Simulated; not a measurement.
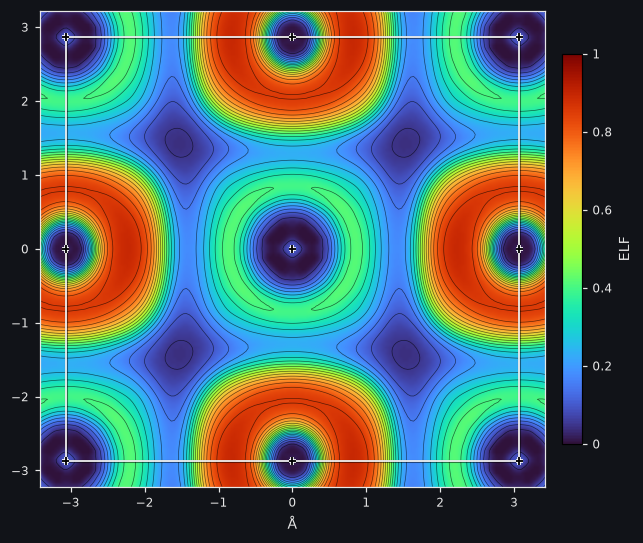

The electron localisation function on a plane through atoms (crosses mark nuclei in the plane).

Method: DFT PBE, scalar-relativistic, plane waves, PAW.

Candidates:
A. K$_{4}$ScTl$_{3}$, a = 5.61 Å, b = 6.24 Å, c = 10.39 Å, α = 73.96°, β = 75.72°, γ = 89.78°. Space group P1; a generated structure, not necessarily the stable one.
B. TlS, a = 4.06 Å, b = 4.06 Å, c = 6.14 Å, α = 90.00°, β = 90.00°, γ = 90.00°. Space group I4/mmm; a generated structure, not necessarily the stable one; computed without spin polarisation.
C. RbTl$_{2}$N, a = 4.37 Å, b = 11.64 Å, c = 5.69 Å, α = 90.00°, β = 90.00°, γ = 90.00°. Space group Amm2; a generated structure, not necessarily the stable one.

> Which system is this?

Candidate B: TlS on the (110) plane of the conventional cell, which holds Tl and S. Tl–S (2.87 Å): the ELF peaks at about 0.85 in the valence shell of S, 0.8 Å from its nucleus, and drops to about 0.25 between the two atoms. Tl–S (3.07 Å): the ELF peaks at about 0.90 in the valence shell of S, 0.8 Å from its nucleus, and drops to about 0.20 between the two atoms.

Wall time of the runs: PBE cell relaxation (2 runs, 2 to 4 atoms), 76 s to 12 min each; PBE single point (8 atoms), 9.8 min. They ran on one thread of Intel Xeon at 2.5 GHz (Skylake/Cascade Lake) or Intel Xeon at 2.7 GHz. Each time covers all that its run computed. The hosts were shared, and the program was a development build.
